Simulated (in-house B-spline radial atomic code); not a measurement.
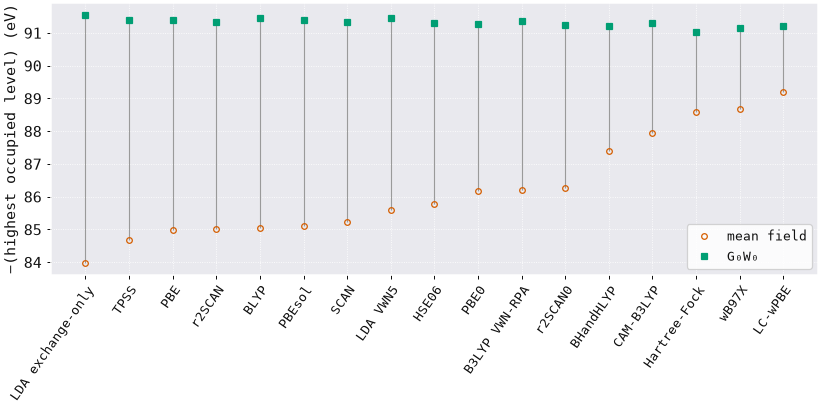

Binding energy of the highest level (6s) of an atom or ion with the configuration [Xe] 4f¹⁴ 5d¹⁰ 6s², on 17 mean-field starts and after G₀W₀. All-electron spherical atom, scalar X2C, no spin-orbit coupling, Breit or QED terms; computed with a B-spline radial code.

Q: Which atom or ion is it?

A: Rn⁶⁺. The mean-field values spread from 83.99 eV (LDA exchange-only) to 89.21 eV (LC-wPBE); after G₀W₀ they lie between 91.02 eV (Hartree-Fock) and 91.54 eV (LDA exchange-only), so the spread shrinks from 5.22 to 0.52 eV.

Known limits: relativistic terms absent here (spin-orbit coupling, Breit, QED) can be large for so heavy or highly charged an atom or ion.

Timing: 16 timed runs behind this needed 10 to 21 s of wall time each (median 13 s), on one thread (processor not recorded).
